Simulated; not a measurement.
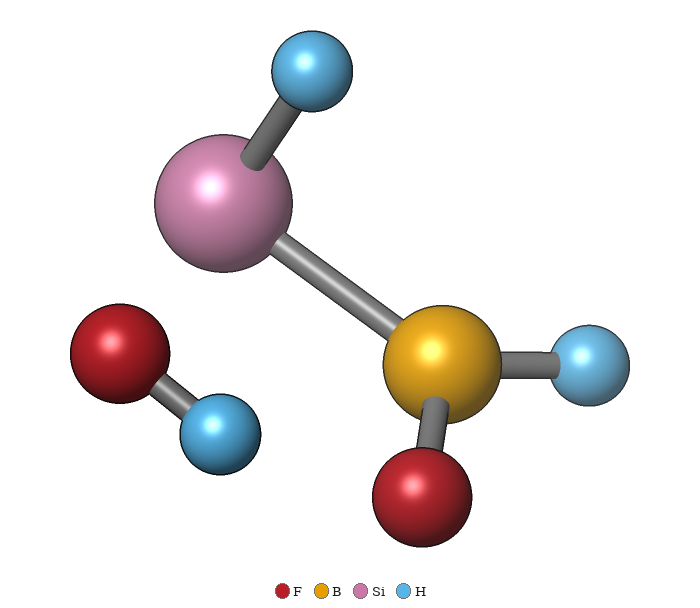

The picture comes from a calculation with the program.

A ball-and-stick model of a molecule.

Question: Which formula does it have?

Answer: BF₂H₃Si, 7 atoms: 1 boron, 2 fluorine, 3 hydrogen and 1 silicon. Judged by distances it falls into 2 fragments: BFH2Si, HF.

Question: How many atoms are distinct by symmetry?

Answer: 7: 1 F, 1 B, 1 Si, 1 F, 1 H, 1 H, 1 H.

Question: Count the bonded pairs by element.

Answer: 1 B–F, 1 B–Si, 1 B–H, 1 Si–H, 1 F–H. Sticks follow a distance rule.

Question: Which point group does it belong to?

Answer: C1.

Run time: the PBE0-D4/def2-TZVP run behind this (7 atoms in its input) took 20 s of wall time on 2 threads of Arm Neoverse V2. The host was shared with other jobs. The program was a development build.
